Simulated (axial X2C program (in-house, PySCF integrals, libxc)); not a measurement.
## Relativistic diatomic calculation for TeTi⁻

TeTi⁻, single determinant with M_S = 3/2 and |Λ| = 2 (not the lowest found). Level asked for: PBE0, spin-free X2C-1e, Te dyall-acv3z, Ti dyall-acv3z (cores contracted) (axial X2C program (in-house, PySCF integrals, libxc)).

### Input file
```
{"zs": [52, 22], "q": -1, "bas": ["dyall-acv3z", "dyall-acv3z"], "levels": ["PBE0", "HF", "r2SCAN"], "cc": true, "r0": 2.45, "thr": -1.0, "nmax": 90, "npts": 10, "nst": 2, "ntry": 6}
```

The line is the task of a batch: nuclear charges, charge, bases, the levels to run, a first guess of the distance and further settings. This report covers PBE0 without spin-orbit coupling. The log is that of the reference distance 2.523 Å.

The run was one of a batch that the task file lists, launched with:
```bash
python <driver script> task.json out
```

### The program's output
```
spin-free X2C-1e  PBE0
basis functions 265  fitting functions 1395  grid points 5804
iter        total energy     max residual
   1      -7647.065150456     1.48e+00
   2      -7647.145859147     4.62e-03
   3      -7647.145897306     3.41e-03
   4      -7647.145901362     5.13e-04
   5      -7647.145901444     1.74e-03
   6      -7647.145905560     2.16e-04
   7      -7647.145905632     5.23e-05
   8      -7647.145905659     2.84e-05
   9      -7647.145905661     8.37e-06
converged
one-electron -10986.63194678  Coulomb 3319.28447561  exact exchange -54.08769556  xc functional -165.65474578  nuclear repulsion 239.94400685
```

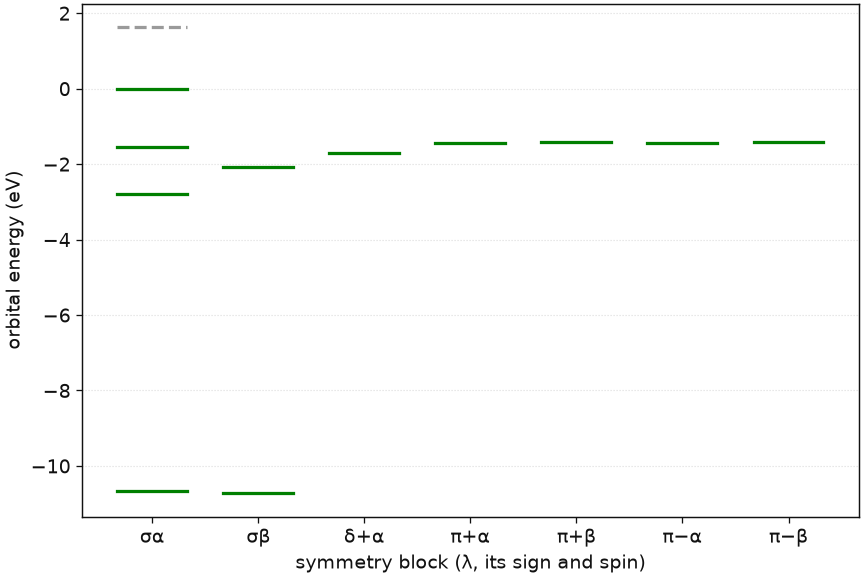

Fig. 1: Orbital energies near the frontier at 2.52 Å, filled (solid) and empty (dashed); a label such as π−α means λ = −1 and α spin. The highest filled orbital (σα; 43 % Ti p, 20 % Ti s) lies at −0.01 eV, the lowest empty one (σα; 88 % Ti p, 10 % Ti s) at 1.63 eV.

### Outcome

- outcome: not converged in a step after the SCF shown
- largest ⟨S²⟩ along the curve: 3.79
- hardware: 1 thread of Arm Neoverse V2, 24 GiB of memory available, shared host
- wall time: 9.4 s
- peak memory: 0.82 GiB

### Diagnosis

The SCF whose log is shown converged, but a later step did not. The run therefore gave no full result.
